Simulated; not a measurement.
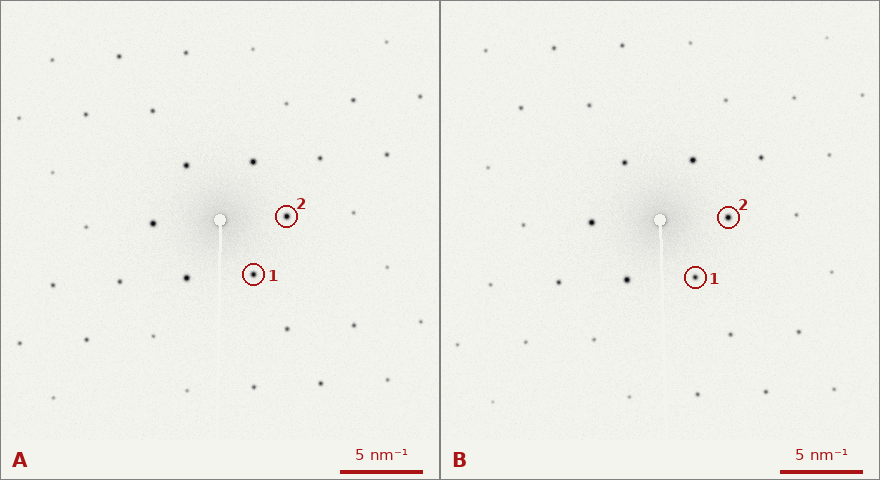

Kinematic electron diffraction patterns (300 kV, B = 0.5 Å², same scale) along [101] of the run's own cell, for the start and the end of one relaxation of ReCl with DFT PBE, scalar-relativistic, plane waves, PAW. k mesh 18×18×6. The start is a generated model structure, and the relaxation ends in the nearest stationary point of its symmetry, not necessarily the ground state. Spot 1 is 0 -1 0 and spot 2 is 1 -1 -1 in both.

Start structure:

```
Re Cl
1.0
     2.93862    0.00000    0.00000
    -1.46931    2.54492    0.00000
     0.00000    0.00000    8.34163
Re Cl
2 2
Direct
  0.33333 0.66667 0.05427
  0.66667 0.33333 0.55427
  0.33333 0.66667 0.32783
  0.66667 0.33333 0.82783
```

Question: Which pattern belongs to the start structure, and which to the relaxed one?

Answer: A is the start: its cell gives d(1) = 2.545 Å, d(2) = 2.434 Å and an angle of 61.4°. B is the relaxed structure, with d(1) = 2.421 Å (-4.9 %), d(2) = 2.386 Å (-2.0 %) and 60.5°.

Question: Name reflections whose intensity changes strongly on relaxation.

Answer: 3 -1 -3 goes from 14 to 3.3 % of the strongest spot; 0 2 0 goes from 16 to 9.3 % of the strongest spot.

Question: Summarise the relaxation behind the change.

Answer: The volume changed by +51.9 % to 23.69 Å³ an atom; with the mean shift removed, the atoms moved by up to 0.83 Å relative to the cell; the space group stayed P6_3mc (No. 186); the free energy fell by 160 meV an atom. Relaxed cell: a = 2.796 Å, b = 2.796 Å, c = 13.997 Å, α = 90.00°, β = 90.00°, γ = 120.00°.

The PBE cell relaxation behind this (4 atoms in its input) took 16 min of wall time on one thread of Arm Neoverse V1, with a peak memory of 0.57 GiB. Launch command: `dft run input.yaml --threads 1 --pin off --max-ram 2560MiB --backend cpu --events-out ev --progress --plain --runs-dir out`. The host was shared, and the program was a development build.
